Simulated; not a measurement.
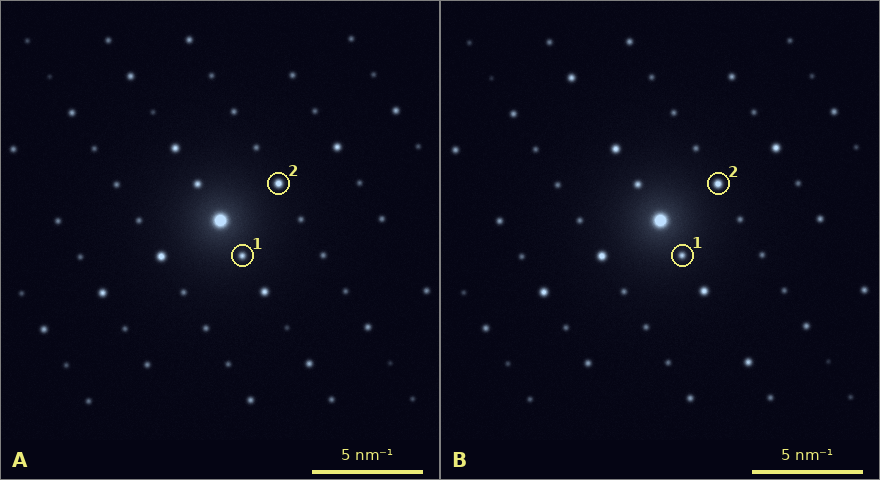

Kinematic electron diffraction patterns (120 kV, B = 0.5 Å², same scale) along [110] of the run's own cell, for the start and the end of one relaxation of Cs2MoF6 with DFT, PAW plane waves, r2scan. k mesh 7×7×7. The start is a generated model structure, and the relaxation ends in the nearest stationary point of its symmetry, not necessarily the ground state. Spot 1 is 0 0 -1 and spot 2 is -1 1 0 in both.

Start structure:

```
CELL_PARAMETERS angstrom
0.00000 4.50455 4.50455
4.50455 0.00000 4.50455
4.50455 4.50455 0.00000
ATOMIC_POSITIONS crystal
F 0.80800 0.19200 0.19200
F 0.19200 0.80800 0.19200
F 0.19200 0.80800 0.80800
F 0.80800 0.19200 0.80800
F 0.19200 0.19200 0.80800
F 0.80800 0.80800 0.19200
Mo 0.00000 0.00000 0.00000
Cs 0.25000 0.25000 0.25000
Cs 0.75000 0.75000 0.75000
```

Question: Which pattern belongs to the start structure, and which to the relaxed one?

Answer: A is the start: its cell gives d(1) = 5.201 Å, d(2) = 3.185 Å and an angle of 90.0°. B is the relaxed structure, with d(1) = 5.256 Å (+1.1 %), d(2) = 3.219 Å (+1.1 %) and 90.0°.

Question: Name reflections whose intensity changes strongly on relaxation.

Answer: 2 -2 -2 goes from 7.1 to 14 % of the strongest spot; 0 0 4 goes from 21 to 37 % of the strongest spot.

Question: What did the relaxation do to the structure and the energy?

Answer: The volume changed by +3.2 % to 20.96 Å³ an atom; with the mean shift removed, the atoms moved by up to 0.21 Å relative to the cell; the space group stayed Fm-3m (No. 225); the free energy fell by 630 meV an atom. Relaxed cell: a = 6.438 Å, b = 6.438 Å, c = 6.438 Å, α = 60.00°, β = 60.00°, γ = 60.00°.

Run time: the run behind this (9 atoms in its input) took 1.7 min of wall time on 2 threads of Arm Neoverse V2, with a peak memory of 1 GiB. Command: `dft run input.yaml --threads 2 --pin off --max-ram 2560MiB --backend cpu --events-out ev --progress --plain --runs-dir out`. The host was shared, and the program was a development build.
